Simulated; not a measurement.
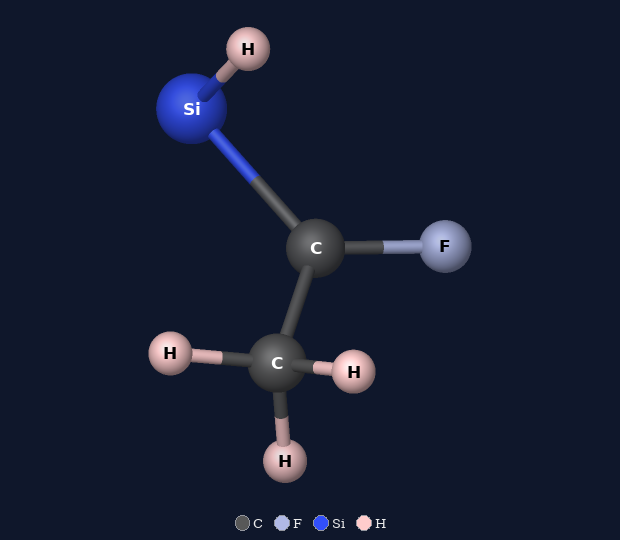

A ball-and-stick model of a molecule. Every bond is drawn as one stick, whatever its order.

State: charge +1, singlet. Computed geometry: PBE0-D4/def2-TZVP optimisation. No frequency run is at hand to confirm it as a minimum.

Which formula does it have?

Answer. C2H4FSi(+), 8 atoms: 2 carbon, 4 hydrogen, 1 fluorine and 1 silicon.

How many atoms are distinct by symmetry?

Answer. 8: 1 C, 1 C, 1 F, 1 Si, 1 H, 1 H, 1 H, 1 H.

Give the symmetry (Schoenflies symbol).

Answer. C1.

Count the bonded pairs by element.

Answer. 3 C–H, 1 C–C, 1 C–F, 1 Si–H, 1 C–Si. Sticks follow a distance rule.

Run time: the PBE0-D4/def2-TZVP run behind this (8 atoms in its input) needed 53 s of wall time on 2 threads of Intel Xeon Platinum 8259CL. The host was shared, so the time is rough. The program was a development build.
